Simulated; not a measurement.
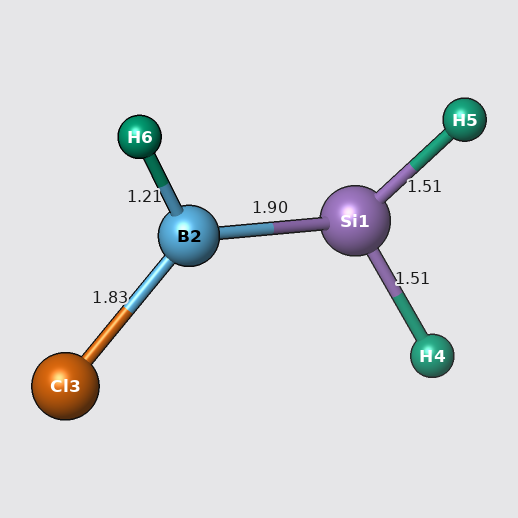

The numbers beside the sticks are distances in Å. Sticks don't show bond order. The species has charge −1 and is a spin singlet. The geometry was computed by an optimisation with PBE0-D4/def2-TZVPD. No frequency run is at hand to confirm it as a minimum.

Which of the marked bonds are single, double, triple or aromatic?

Si1–B2 single; Si1–H4 single; Si1–H5 single; B2–Cl3 single; B2–H6 single. This is one Lewis structure.

Write the SMILES.

[SiH2-]BCl

The PBE0-D4/def2-TZVPD relaxation behind this (6 atoms in its input) took 31 s on 2 threads of Arm Neoverse V2. The host was shared, and the program was a development build.
